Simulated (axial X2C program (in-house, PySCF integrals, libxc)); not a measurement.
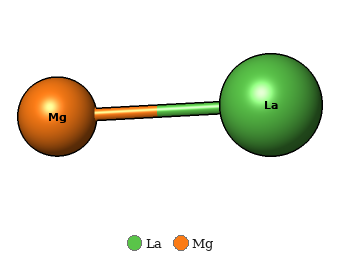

Fig. 1: The molecule at the reference distance of 3.199 Å.

## Relativistic diatomic calculation for LaMg

LaMg. The reference is closed-shell LaMg⁺; the roots are the vertical energy changes on adding an electron to it, which gives states of LaMg. The distance is the PBE0 minimum at charge 0. Computed at this level: EOM-EA-CCSD, two-component X2C with atomic mean-field Coulomb and Gaunt terms, La dyall-cv3z, Mg dyall-acv3z (cores contracted) (axial X2C program (in-house, PySCF integrals, libxc)).

## Input file
```
{"zs": [57, 12], "q": 0, "bas": ["dyall-cv3z", "dyall-acv3z"], "r0": 3.19, "eom": "ea", "thr": -2.0, "nmax": 92, "grid": [1, 0.96, 1.045, 0.92, 1.09, 1.15]}
```

The line is the task of a batch: nuclear charges, charge, bases, a first guess of the distance and further settings. This report covers the levels named above. The log is that of the reference distance 3.199 Å.

Launched within a batch (the task file carries these settings):
```bash
python <driver script> task.json out
```

## The program's output
```
two-component X2C + atomic mean field  HF
basis functions 253  fitting functions 1078  grid points 5087
iter        total energy     max residual
   1      -8685.594134218     4.79e-01
   2      -8685.615829830     7.10e-03
   3      -8685.616868130     2.08e-02
   4      -8685.617236585     6.82e-03
   5      -8685.617534586     6.40e-03
   6      -8685.617839971     1.18e-02
   7      -8685.618473535     1.62e-02
   8      -8685.619074842     1.35e-02
   9      -8685.619661437     3.76e-03
  10      -8685.619881286     2.93e-03
  11      -8685.619913158     2.10e-03
  12      -8685.619922824     1.90e-04
  13      -8685.619925583     4.23e-04
  14      -8685.619927499     4.52e-04
  15      -8685.619928691     1.60e-04
  16      -8685.619929476     1.17e-04
  17      -8685.619929735     1.29e-04
  18      -8685.619929774     3.86e-05
  19      -8685.619929777     2.38e-06
  20      -8685.619929777     2.71e-06
  21      -8685.619929777     1.30e-06
converged
one-electron -12059.74966674  Coulomb 3485.09054262  exact exchange -218.48488560  xc functional 0.00000000  nuclear repulsion 113.14698727  atomic mean-field constant -5.62290731
correlated 12  virtual 388  natural virtual 92  E(MP2) -0.259129112  MP2 remainder -0.045279524
iter   CCSD correlation   residual
   1     -0.230306421   1.56e-01
   2     -0.239383896   8.04e-02
   3     -0.240655262   4.19e-02
   4     -0.241143897   2.68e-02
   5     -0.241576803   1.43e-02
   6     -0.241640701   7.35e-03
   7     -0.241680978   4.55e-03
   8     -0.241699714   2.83e-03
   9     -0.241691887   1.78e-03
  10     -0.241701138   1.20e-03
  11     -0.241702445   9.00e-04
  12     -0.241707425   5.71e-04
  13     -0.241707476   3.66e-04
  14     -0.241708898   2.29e-04
  15     -0.241710017   1.48e-04
  16     -0.241711277   1.05e-04
  17     -0.241712204   8.43e-05
  18     -0.241712520   6.70e-05
  19     -0.241712528   5.17e-05
  20     -0.241712382   3.75e-05
  21     -0.241712254   2.71e-05
  22     -0.241712092   1.93e-05
  23     -0.241711940   1.33e-05
  24     -0.241711845   9.23e-06
  25     -0.241711827   6.58e-06
(T) -0.010857126893343519  T1 0.0369  D1 0.0873  max T2 0.113
EOM-EA-CCSD roots
2*Omega      energy/Eh   energy/eV  one-particle weight
    1      -0.17035257     -4.6355      0.916
    1      -0.14456775     -3.9339      0.875
    1      -0.12735873     -3.4656      0.887
    1      -0.10996040     -2.9922      0.393
    1      -0.10549259     -2.8706      0.468
    3      -0.15432081     -4.1993      0.860
    3      -0.14299752     -3.8912      0.855
    3      -0.11881469     -3.2331      0.880
    3      -0.10334706     -2.8122      0.014
    5      -0.13750535     -3.7417      0.855
    5      -0.09611113     -2.6153      0.000
    7      -0.08287895     -2.2553      0.000
```

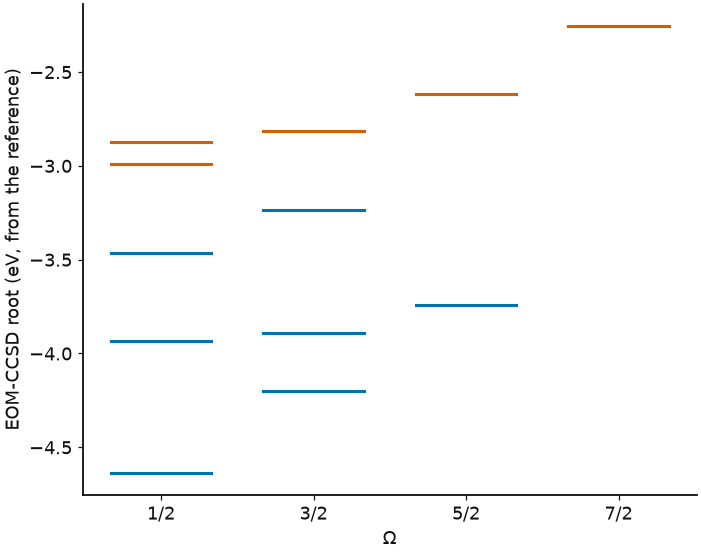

Fig. 2: EOM-CCSD roots by Ω at 3.20 Å; roots whose one-particle weight is under 0.8 have the second colour. The lowest has Ω = 1/2 and lies at −4.636 eV, with one-particle weight 0.92. 5 of the 12 roots are less well described at this level.

## Summary

- outcome: converged
- HF energy of the reference LaMg⁺: −8685.61993 hartree
- MP2 energy of the reference LaMg⁺: −8685.87906 hartree
- CCSD energy of the reference LaMg⁺ (with the MP2 share of the virtual spinors left out of the coupled-cluster step): −8685.90692 hartree
- CCSD(T) energy of the reference LaMg⁺: −8685.91778 hartree
- T1 diagnostic (spinor form; for a closed shell √2 times the usual value): 0.037
- hardware: 1 thread of Intel Xeon @ 2.50GHz (Skylake/Cascade Lake), 16 GiB of memory available, shared host
- wall time: 31 s
- peak memory: 0.88 GiB
